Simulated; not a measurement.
**How the conductance of NbN/AlN/NbN changes with thickness**

How fast does the current through NbN/AlN/NbN fall with each added layer? Both electrodes are NbN rock salt(111); the barrier is AlN wurtzite(0001) (whole bilayers). In the first transport cell, after relaxation, the nearest pair of electrode and barrier is Nb–N at 2.12 Å, along the normal, at the lower face and Nb–N at 2.92 Å, along the normal, at the upper one. All share a net of side 3.125 Å, which strains the lower electrode by +0.0 % and the barrier by -0.2 %, against typed lattice constants near PBE's. The first steps treat the bulk electrodes alone.

Calculated with an electronic-structure code; PBE DFT, plane waves, PAW files, in the first sound run; inputs show where later runs differ.

## 1. The structure

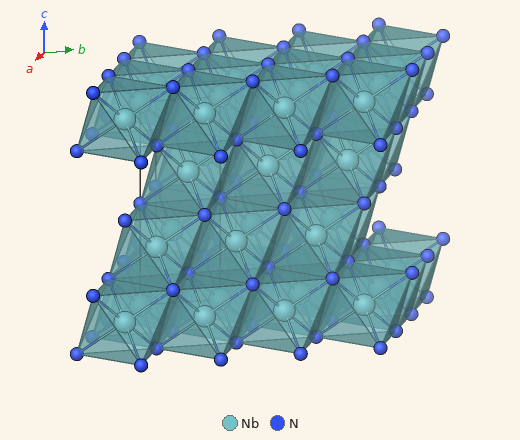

The starting structure, seen slightly off an axis (niobium teal, nitrogen blue). 2×3×1 cells are drawn. Some periodic images of atoms are drawn too.

## 2. The strained electrode

The electrode is held to the junction's net and relaxed along the normal; its spacing is used for the ideal lead layers.

input.yaml reads:

```yaml
crystal:
  lattice:
    - [3.125, 0.0, 0.0]
    - [-1.5625, 2.7063293868, 0.0]
    - [0.0, 0.0, 7.6563709557]
  atoms:
    - { symbol: Nb, position: [0.0, 0.0, 0.0] }
    - { symbol: "N", position: [0.3333333333, 0.6666666667, 0.1666666667] }
    - { symbol: Nb, position: [0.6666666667, 0.3333333333, 0.3333333333] }
    - { symbol: "N", position: [0.0, 0.0, 0.5] }
    - { symbol: Nb, position: [0.3333333333, 0.6666666667, 0.6666666667] }
    - { symbol: "N", position: [0.6666666667, 0.3333333333, 0.8333333333] }
kpoints:
  mp_grid: { grid: [12, 12, 4] }
scf:
  occupations: { method: fermi_dirac, width: 0.1 }
  max_iter: 150
hamiltonian:
  xc: pbe
relax:
  f_tol: 0.01
  max_steps: 40
  cell: { fix: [a, b, angles] }
```

Started as:

```console
$ dft run input.yaml --threads 4 --pin off --max-ram 12288MiB --backend cpu --events-out ev --progress --plain --runs-dir out
```

Numbers of over 12 decimals in the logs are rounded to 6 here.

Output:

```text
Engine: dft, aarch64-unknown-linux-gnu
Pseudopotentials: kind: paw
Pseudopotential: Nb, paw, valence charge 13, recommended cutoff 420 eV (normal), Nb.paw
Pseudopotential: N, paw, valence charge 5, recommended cutoff 420 eV (normal), N.paw
Functional definition: PBE
  parameter kappa = 0.804
  parameter beta = 0.066725
  exchange = pbe_x(kappa = kappa, mu = beta*pi^2/3)
  correlation = pbe_c(beta = beta)
Crystal: 6 atoms, lattice volume = 64.752 Å³
Basis set: ecut = 420 eV, 1249 PW (Γ), exchange–correlation on 48×48×108 points (8 copies of the dense FFT grid, shifted against one another)
Bands: 33, of which v1, the nominal top of the filled ones, is band 27 counted from 1 (26 counted from 0)
Symmetry: 36 space group operations
Space group: R-3m (ITA 166), of the structure as read, at distance tolerance 4.0e-5 Å
k-points: 69 of 576
Non-local potential: Nb, projectors of the file, l = 0: 3, l = 1: 2, l = 2: 2, l = 3: 1
Non-local potential: N, projectors of the file, l = 0: 2, l = 1: 2, l = 2: 1
PAW form: soft (Blöchl's): semilocal exchange-correlation on the pseudo side does not see the compensation charge
PAW one-centre angular grid: Nb, 590 points (default); XC on 64 Gauss nodes
PAW one-centre angular grid: N, 110 points (default); XC on 64 Gauss nodes
Initial density: superposition of atomic densities (neutral atoms: chi_scale 0, normalization atom), corrected by the library's trained network
Initial wavefunctions: pseudopotential atomic-orbital guess
Functional: x = pbe(κ = 0.804, μ = 0.219515), c = pbe(β = 0.066725)
SCF iter   1: F=—  HF=-14814.680148 eV  |F-HF|=—  |Δ(HF+E_count)|=         —  Δρ=1.96e-3  dr2=9.58e-4  ethr=1.77e-3  ⟨swp⟩=5.3  Hψ=19950  notcnv=0  defer=14
automatic band count: the SCF goes on with 39 bands, as 33 were too few: the levels above may hold too much charge
preconditioner: auto → Kerker (q_TF=auto, 2.647 Å⁻¹)  [metal: Δε(μ)=0.005 eV  Ē_g=10.001 eV  σ=0.100 eV  W_gap=0.01  n_scr=24 (ndim 8)  ℏωp=25.3 eV  f_vac=0.000  D(μ)=2.91/eV (n_scr^D=36)]
SCF iter   2: F=—  HF=-14814.679701 eV  |F-HF|=—  |Δ(HF+E_count)|=   4.47e-4  Δρ=1.24e-3  dr2=5.04e-4  ethr=1.77e-6  ⟨swp⟩=2.0  Hψ=4774  notcnv=0  defer=12
SCF iter   3: F=—  HF=-14814.679955 eV  |F-HF|=—  |Δ(HF+E_count)|=   2.54e-4  Δρ=2.63e-4  dr2=4.00e-5  ethr=9.33e-7  ⟨swp⟩=2.0  Hψ=3482  notcnv=0  defer=12
SCF iter   4: F=—  HF=-14814.679985 eV  |F-HF|=—  |Δ(HF+E_count)|=   2.98e-5  Δρ=1.13e-4  dr2=7.77e-6  ethr=7.40e-8  ⟨swp⟩=2.0  Hψ=2968  notcnv=0  defer=12
iter 5 did not close the SCF: its close was put off for the readings that it lacked (scf_convergence_deferred on its scf_iter line)
SCF iter   5: F=-14814.679985 eV  HF=-14814.679985 eV  |F-HF|=6.32e-9  |Δ(HF+E_count)|=   3.03e-7  Δρ=1.47e-5  dr2=9.90e-8  ethr=1.44e-8  ⟨swp⟩=2.0  Hψ=3352  notcnv=0  defer=12
SCF iter   6: F=-14814.679985 eV  HF=-14814.679985 eV  |F-HF|=5.91e-10  |Δ(HF+E_count)|=   2.93e-8  Δρ=2.23e-6  dr2=1.67e-9  ethr=1.83e-10  ⟨swp⟩=2.1  Hψ=8302  notcnv=0
SCF 1 converged in 6 iterations: F = -14814.679985 eV  dr2 = 1.67e-9
  greatest PAW one-centre occupation: 0.998 electrons in one spin orbital (limit 2), on the Nb atom at site 4 (counted from 0), in its partial waves of l = 0
relax step   1: F+E_penalty+E_count = -14814.67998491 eV  Δ(F+E_penalty+E_count) = +0.000e0 eV  max|allowed force component| = 5.640e-27 eV/Å  Δτ_max = 0.0000 Å  P = +0.476 GPa  Ω = 64.752 Å³  fix = [a, b, alpha, beta, gamma]  reactions: a +0.660, b +0.660 GPa  (6 SCF iters, dr2 threshold 1.00e-7 eV, accepted)
Crystal: 6 atoms, lattice volume = 64.775 Å³
Bands: 39, of which v1, the nominal top of the filled ones, is band 27 counted from 1 (26 counted from 0)
Initial density: handed on by an earlier stage of this run
Initial wavefunctions: those handed on with the density
iter 1 solved again at ethr=1.01e-8 eV; its pass at ethr=3.10e-3 eV (dr2=5.43e-6 eV) is discarded
SCF iter   1: F=—  HF=-14814.679893 eV  |F-HF|=—  |Δ(HF+E_count)|=         —  Δρ=8.61e-5  dr2=5.11e-6  ethr=1.01e-8  ⟨swp⟩=2.2  Hψ=10782  notcnv=0
preconditioner: auto → Kerker (q_TF=auto, 2.647 Å⁻¹)  [metal: Δε(μ)=0.007 eV  Ē_g=9.992 eV  σ=0.100 eV  W_gap=0.02  n_scr=24 (ndim 8)  ℏωp=25.3 eV  f_vac=0.000  D(μ)=2.93/eV (n_scr^D=36)]
SCF iter   2: F=—  HF=-14814.679929 eV  |F-HF|=—  |Δ(HF+E_count)|=   3.62e-5  Δρ=3.98e-5  dr2=1.19e-6  ethr=9.46e-9  ⟨swp⟩=1.4  Hψ=2724  notcnv=0
SCF iter   3: F=—  HF=-14814.679929 eV  |F-HF|=—  |Δ(HF+E_count)|=   3.08e-7  Δρ=8.28e-6  dr2=5.33e-8  ethr=2.21e-9  ⟨swp⟩=2.0  Hψ=2906  notcnv=0
iter 4 did not close the SCF: its close was put off for the readings that it lacked (scf_convergence_deferred on its scf_iter line)
SCF iter   4: F=-14814.679929 eV  HF=-14814.679929 eV  |F-HF|=9.04e-10  |Δ(HF+E_count)|=   1.52e-8  Δρ=1.79e-6  dr2=1.46e-9  ethr=9.86e-11  ⟨swp⟩=2.1  Hψ=3038  notcnv=0
iter 5 did not close the SCF: its close was put off for the readings that it lacked (scf_convergence_deferred on its scf_iter line)
SCF iter   5: F=-14814.679929 eV  HF=-14814.679929 eV  |F-HF|=1.09e-11  |Δ(HF+E_count)|=  2.49e-10  Δρ=2.66e-7  dr2=3.55e-11  ethr=2.70e-12  ⟨swp⟩=2.0  Hψ=3632  notcnv=0
SCF iter   6: F=-14814.679929 eV  HF=-14814.679929 eV  |F-HF|=3.64e-12  |Δ(HF+E_count)|=  7.28e-12  Δρ=4.26e-8  dr2=9.51e-13  ethr=1.00e-12  ⟨swp⟩=1.0  Hψ=5658  notcnv=0
SCF 2 converged in 6 iterations: F = -14814.679929 eV  dr2 = 9.51e-13
relax step   2: F+E_penalty+E_count = -14814.67992884 eV  Δ(F+E_penalty+E_count) = +5.607e-5 eV  max|allowed force component| = 3.323e-27 eV/Å  Δτ_max = 0.0000 Å  P = +0.366 GPa  Ω = 64.775 Å³  energy of the carried Pulay correction = -6.066e-5 eV  fix = [a, b, alpha, beta, gamma]  reactions: a +0.571, b +0.571 GPa  (6 SCF iters, dr2 threshold 2.95e-8 eV, accepted)
Initial wavefunctions: pseudopotential atomic-orbital guess (no wavefunctions were taken with the density)
iter 1 solved again at ethr=1.07e-7 eV; its pass at ethr=3.10e-3 eV (dr2=5.79e-5 eV) is discarded
SCF iter   1: F=—  HF=-14814.679975 eV  |F-HF|=—  |Δ(HF+E_count)|=         —  Δρ=3.43e-6  dr2=9.68e-10  ethr=1.07e-7  ⟨swp⟩=2.8  Hψ=16511  notcnv=0
eigensolver tolerance schedule: the retry pair's looser diagonalisation over-reported the residual by 59768.68 of it (diagonalisation noise at an unbounded share of the residual, at the tolerance the schedule requests for it); recorded, not acted on — ethr = c·dr2/N_el stays at c = 1.0e-1
SCF iter   2: F=—  HF=-14814.680011 eV  |F-HF|=—  |Δ(HF+E_count)|=   3.62e-5  Δρ=1.71e-6  dr2=3.43e-10  ethr=1.79e-12  ⟨swp⟩=3.4  Hψ=6357  notcnv=0
iter 3 did not close the SCF: its close was put off for the readings that it lacked (scf_convergence_deferred on its scf_iter line)
SCF iter   3: F=-14814.680011 eV  HF=-14814.680011 eV  |F-HF|=8.00e-11  |Δ(HF+E_count)|=  5.68e-10  Δρ=5.46e-7  dr2=2.26e-11  ethr=1.00e-12  ⟨swp⟩=2.0  Hψ=3498  notcnv=0
iter 4 did not close the SCF: its close was put off for the readings that it lacked (scf_convergence_deferred on its scf_iter line)
SCF iter   4: F=-14814.680011 eV  HF=-14814.680011 eV  |F-HF|=1.82e-12  |Δ(HF+E_count)|=  8.00e-11  Δρ=1.06e-7  dr2=3.49e-12  ethr=1.00e-12  ⟨swp⟩=1.0  Hψ=2691  notcnv=0
iter 5 did not close the SCF: its close was put off for the readings that it lacked (scf_convergence_deferred on its scf_iter line)
SCF iter   5: F=-14814.680011 eV  HF=-14814.680011 eV  |F-HF|=0.00e0  |Δ(HF+E_count)|=    0.00e0  Δρ=2.80e-8  dr2=1.42e-13  ethr=1.00e-12  ⟨swp⟩=1.0  Hψ=2691  notcnv=0
iter 6 did not close the SCF: its close was put off for the readings that it lacked (scf_convergence_deferred on its scf_iter line)
SCF iter   6: F=-14814.680011 eV  HF=-14814.680011 eV  |F-HF|=1.82e-12  |Δ(HF+E_count)|=  1.82e-12  Δρ=1.58e-8  dr2=1.18e-13  ethr=1.00e-12  ⟨swp⟩=1.0  Hψ=2691  notcnv=0
SCF iter   7: F=-14814.680011 eV  HF=-14814.680011 eV  |F-HF|=3.64e-12  |Δ(HF+E_count)|=  1.82e-12  Δρ=6.43e-9  dr2=1.17e-14  ethr=1.00e-12  ⟨swp⟩=1.7  Hψ=5751  notcnv=0
SCF 3 converged in 7 iterations: F = -14814.680011 eV  dr2 = 1.17e-14
relax step   3: F+E_penalty+E_count = -14814.68001149 eV  Δ(F+E_penalty+E_count) = -8.265e-5 eV  max|allowed force component| = 1.458e-28 eV/Å  Δτ_max = 0.0000 Å  P = +0.367 GPa  Ω = 64.775 Å³  fix = [a, b, alpha, beta, gamma]  reactions: a +0.572, b +0.572 GPa  stress off target by 4.18e-2 GPa on what of the cell is left free  SCF on the basis re-selected at this cell (its energy is not comparable with the rows above)  (7 SCF iters)
basis re-selected at this cell: Δ(F+E_penalty+E_count) = -8.265e-5 eV, ΔP = +0.001 GPa vs the last step (what re-selecting the basis moved, of the pressure what is left beyond the Pulay correction that the steps carried, after the strain that the cell walked since its last selection, with what the two solves' SCF thresholds leave and, on support functions, any second-order correction that the steps lacked; it is no m [...]
SCF converged after 7 iterations
Free energy (F): -14814.680011 eV
Harris-Foulkes:  -14814.680011 eV  (|F-HF|=3.64e-12)
Internal energy: -14814.583386 eV  (E = F + TS)
E sigma→0 (E₀):  -14814.631699 eV
Entropy (-TS):   -0.096625 eV (-16.104 meV/atom)
Fermi energy:    20.171535 eV
--- Per-component energies (eV) ---
  E_band       = -49.767562
  E_kinetic    = 1582.710244
  E_local      = -2205.040013  (includes V_loc(G=0)·N_el)
  E_nonlocal   = 491.198571
  E_hartree    = 665.967950
  E_xc         = -710.862972
  E_vxc        = -873.724768  (∫ρ·V_xc dr)
  E_paw        = -9599.989556  (= ΣΔE_a)
  E_vpaw       = -376.847755  (= ΣTr[D̂ρ^β])
  E_aug_tail   = 0.000261  (compensation charges beyond the density's cutoff)
  E_ewald      = -5038.567871
  E_smearing   = -0.096625  (= −TS)
  E_closure    = -0.000000  (closes the sum)
  Σ components = -14814.680011   (vs F -14814.680011, Δ=0.00e0)
--- Forces (eV/Å), atoms counted from 1 ---
  atom   1  Nb     0.00000000    -0.00000000     0.00000000
  atom   2  N      0.00000000    -0.00000000     0.00000000
  atom   3  Nb     0.00000000    -0.00000000    -0.00000000
  atom   4  N      0.00000000    -0.00000000     0.00000000
  atom   5  Nb     0.00000000    -0.00000000     0.00000000
  atom   6  N     -0.00000000    -0.00000000     0.00000000
  max |Σ_I F_I| component: 4.02e-28 eV/Å
--- Stress (GPa, compression-positive) ---
        0.571661       0.000000       0.000000
        0.000000       0.571661      -0.000000
        0.000000      -0.000000      -0.041823
  P = ⅓ Tr σ = 0.3672 GPa (3.672 kbar)
--- Relaxed structure (2 steps of the walk, 2 accepted, 1 SCFs on fresh bases) ---
  F+E_penalty+E_count = -14814.68001149 eV   max|allowed force component| = 1.458e-28 eV/Å   (the final SCF, on the basis selected at the relaxed cell)
  cell:  # Å, volume = 64.7750 Å³
    - [3.125000, 0, 0]
    - [-1.562500, 2.706329, 0]
    - [0, 0, 7.659084]
  atoms:
    - { symbol: Nb, position: [0, 0, 0] }
    - { symbol: N, position: [0.333333, 0.666667, 0.166667] }
    - { symbol: Nb, position: [0.666667, 0.333333, 0.333333] }
    - { symbol: N, position: [0, 0, 0.500000] }
    - { symbol: Nb, position: [0.333333, 0.666667, 0.666667] }
    - { symbol: N, position: [0.666667, 0.333333, 0.833333] }
```

It took 6.2 s on 4 threads of Arm Neoverse V1, shared host; peak memory 0.47 GiB; 23 s of CPU time.

Little changed from the start: no atom moved by 0.005 Å and no cell edge by 0.1 %.

Numbers from this step:

* free energy: -14814.6800 eV
* Fermi energy: 20.17 eV
* pressure: 0.3672 GPa

(Part 1 of 6 ends here.)

[Logs are printed without paths, hosts, clocks, repeated set-up lines and the standing remarks that a program may print on its own settings, such as how far it seeks lower states.]

[Hosts, paths, dates, database ids (printed as entryN), source tags and the programs' standing remarks are cut or masked in the printed files.]
